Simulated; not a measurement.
**AlH3Cl− (SMILES [H][Al-]([H])([H])[Cl]): methods side by side**

AlH3Cl− has 5 atoms, charge -1, and is taken as a singlet. SMILES: `[H][Al-]([H])([H])[Cl]`. Geometry: a GFN2-xTB relaxation, a rough one for these elements and not checked as a minimum.

| atom | x (Å) | y (Å) | z (Å) |
| --- | --- | --- | --- |
| Al | -0.0024 | 0.0004 | -0.1342 |
| Cl | 0.0138 | -0.0184 | 1.9618 |
| H | 1.5321 | 0.0117 | -0.6170 |
| H | -0.7754 | 1.3344 | -0.5904 |
| H | -0.7681 | -1.3281 | -0.6202 |

Each level gives the vertical energy of the triplet above the singlet (eV). The values are calculated.

| level | kind | program | value (eV) | less FCI/STO-3G | CPU time (all runs) |
| --- | --- | --- | --- | --- | --- |
| HF/STO-3G | Hartree–Fock | unnamed code | 11.63 | -0.11 | 0.26 s |
| BLYP/STO-3G | GGA | unnamed code | 10.89 | -0.85 | 5.3 s |
| r2SCAN/STO-3G | meta-GGA | unnamed code | 11.32 | -0.42 | 12 s |
| B3LYP/STO-3G | global hybrid | unnamed code | 11.35 | -0.39 | 5 s |
| HSE06/STO-3G | range-separated hybrid | unnamed code | 11.42 | -0.32 | 5.2 s |
| B2PLYP/STO-3G | double hybrid | unnamed code | 11.77 | +0.03 | 2.4 s |
| MP2/STO-3G | perturbation theory | unnamed code | 11.91 | +0.17 | 0.26 s |
| CCSDTQ/STO-3G | coupled cluster or CI | unnamed code | 11.74 | 0.00 | 38 s |
| FCI/STO-3G | exact in the basis | unnamed code | 11.74 | 0.00 | 1.4 s |

FCI/STO-3G is exact within its basis and frozen core, so for wave-function methods in that basis the difference is their error; functionals converge differently with the basis, so for them it is only a difference. Sets without diffuse functions describe the anion poorly. The values span 10.89 to 11.91 eV. A triplet this far above the singlet is often a Rydberg-like or dissociative state; sets without diffuse functions put Rydberg states too high. All rows use very small basis sets, so even the best lies far from the true value. CPU times are rough (shared hosts): they show what a rung costs within a factor of a few.

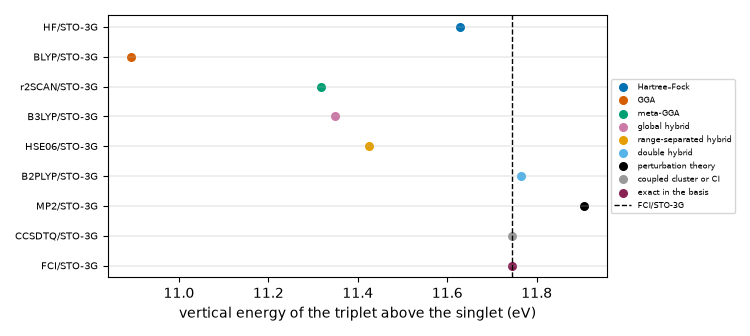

The values of the table, level by level.

Hardware used for the timed runs behind this: one thread of Intel Xeon 6975P-C (Granite Rapids). The machines were shared, and the program was a development build.
